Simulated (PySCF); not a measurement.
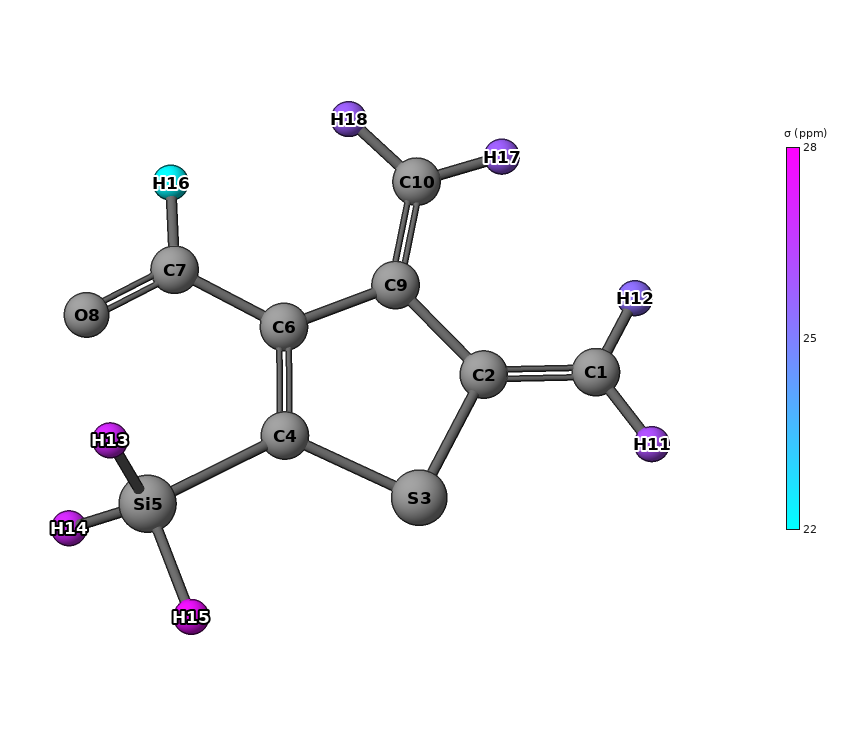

Atoms are coloured by their isotropic NMR shieldings (H only, the others grey). Computed geometry: GFN2-xTB optimisation. No frequency run is at hand to confirm it as a minimum. Properties computed with GIAO PBE0/pcSseg-1 NMR shielding, non-relativistic, gas phase (PySCF 2.14.0).

Q: Which H atom is the most shielded (lowest chemical shift)?

A: H15 (27.58 ppm).

Q: Which H atom is the least shielded (highest chemical shift)?

A: H16 (22.16 ppm).

Q: How wide is the range of H shifts?

A: 5.42 ppm.

Give the isotropic NMR shieldings of the H atoms atom by atom.

| atom | σ (ppm) |
| --- | --- |
| H11 | 26.09 |
| H12 | 25.37 |
| H13 | 27.01 |
| H14 | 27.00 |
| H15 | 27.58 |
| H16 | 22.16 |
| H17 | 25.73 |
| H18 | 25.72 |

The geometry is semi-empirical. Around Si such bond lengths and angles can be off by a tenth of an ångström or more and by several degrees, and values that hang on the shape move with them.

Timing: the PBE0/pcSseg-1 NMR shielding run behind this (18 atoms in its input) took 42 s on one thread of Intel Xeon 6975P-C, with a peak memory of 1.1 GiB. The host was shared with other jobs, which can slow a run.
